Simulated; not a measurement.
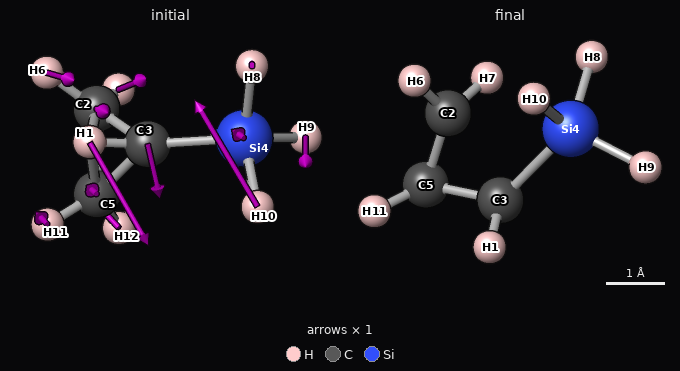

The structure of C$_{3}$H$_{8}$Si (coarse preliminary run) before (left) and after (right) a saddle-point search, at one scale. The purple arrows give the displacements, at their true length.

The picture is a ball-and-stick view, seen at a tilt.

The reaction that was planned forms H1–C5 and breaks H1–C2 (atoms numbered from 1 in input order).

The calculation used an electronic-structure code, RKS PBE0-D4/def2-SVP.

What changed between the two?

The relaxation stopped without meeting its thresholds, so the last structure isn't shown to be converged. The search stopped after 70 steps with a largest force component of 1.5 eV/Å and a curvature of 0.79 eV/Å² along the mode that it followed. The largest move after the best rigid fit is that of H10, 2.17 Å. By element the largest moves are H 2.17 Å, C 1.06 Å, Si 0.40 Å. Near-neighbour distances that change, for instance: H1–C2 1.420 → 2.562 Å, C2–Si4 3.146 → 2.338 Å, H1–C5 1.420 → 2.160 Å, C2–C3 1.472 → 1.754 Å. Among the angles between lasting bonds that change: H1–C3–C5 66.2° → 108.9°, H1–C3–Si4 139.2° → 106.1°, Si4–C3–C5 143.2° → 130.1°. Among other motions, torsion angles change about C2–C5 by about 20°.

The run behind this (12 atoms in its input) lasted 4.7 min of wall time on 4 threads (processor not recorded). The program was a development build.
